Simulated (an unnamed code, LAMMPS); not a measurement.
# Settings and their price: liquid Al at 1300 K (112 atoms)

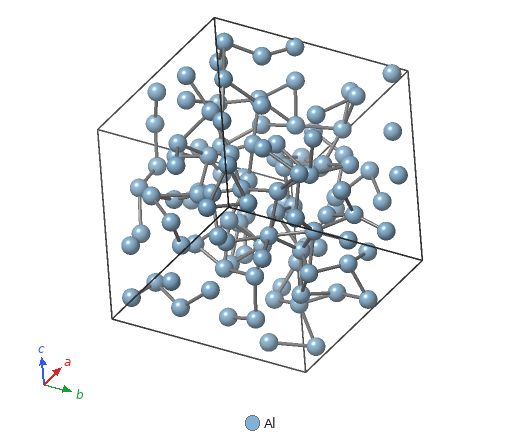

The cell (aluminium light blue). Bonds to atoms that aren't drawn are left out. Some periodic images of atoms are drawn too.

Density of this cell: 2.31 g/cm³. The cell holds 112 atoms: 112 Al. Its edges and angles: a = 12.948 Å, b = 12.948 Å, c = 12.948 Å, α = 90.0°, β = 90.0°, γ = 90.0°. 112 atoms (112 Al) placed at random at 2.39 g/cm³, melted at 1500 K for 10 ps at fixed volume with the Finnis-Sinclair Al potential (Mendelev, file Al_mm.eam.fs of the LAMMPS distribution). Snapshot at the end of a hold of 10 ps at 1300 K and zero pressure.

Geometry: as built.

Reference run: Kohn-Sham DFT, PBE, PAW (set soft_2), plane waves (unnamed code), cutoff 420 eV, k-mesh 2×2×2, fermi-dirac smearing of 0.1 eV.

```
r.m.s. force component                           : 1.02 eV/Å
pressure                                         : 1.576 GPa
spacing of highest filled and lowest empty level : 0.0119 eV
SCF cycles                                       : 7
time                                             : 2.3 min on 4 threads of Intel Xeon Platinum 8488C (Sapphire Rapids), shared host
```

**Question.** The same geometry is run again with each of these changes. How far do the results move, and how long does each run take?
- cutoff 500 eV
- support functions high
- Γ point alone
- cutoff 250 eV
- support functions low

Differences are against the plane-wave reference (Kohn-Sham DFT, PBE, PAW (set soft_2), plane waves), whose r.m.s. force component is 1.02 eV/Å. Energies are set beside the reference only for runs with its functional, potentials and electron count. The program adds a Pulay correction for the finite basis to its stress, so pressure follows the cutoff otherwise than in a code without one. Times are for 4 threads of Intel Xeon Platinum 8488C (Sapphire Rapids), shared host. The reference's time includes the DOS, ELF and grids, which some other runs skip.

```
                   run  Δ force, r.m.s. (meV/Å)  share of r.m.s. force (%)  Δ energy (meV/atom)  Δ pressure (GPa)  cycles     time  host memory (GiB)
             reference                        -                          -                    -                 -       7  2.3 min                5.6
         cutoff 500 eV                    0.151                     0.0148               -0.409           -0.0011       7  3.1 min                6.9
support functions high                    0.227                     0.0222               -0.589           -0.0033      10  2.2 min                3.7
         Γ point alone                     88.6                       8.69                -13.6             -0.12       7     13 s                2.1
         cutoff 250 eV                     34.1                       3.34                 99.0             0.790       8     64 s                6.6
 support functions low                    0.318                     0.0312               -0.596           -0.0017       9     61 s                2.3
```

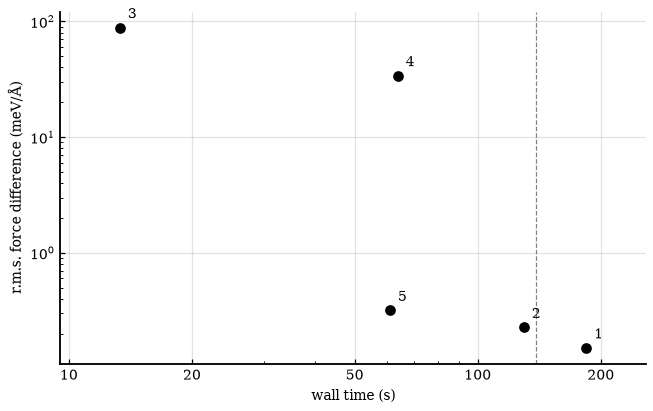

Force difference from the reference against wall time; the dashed line marks the reference's time. Points: 1 cutoff 500 eV; 2 support functions high; 3 Γ point alone; 4 cutoff 250 eV; 5 support functions low.

Among numerical settings the force difference runs from 0.15 meV/Å (cutoff 500 eV) to 89 meV/Å (Γ point alone). Differences between support functions and plane waves include what basis error the plane-wave run still has. 

[Logs are printed without paths, hosts, clocks, repeated set-up lines and the standing remarks that a program may print on its own settings, such as how far it seeks lower states.]

[Hosts, paths, dates, database ids (printed as entryN), source tags and the programs' standing remarks are cut or masked in the printed files.]
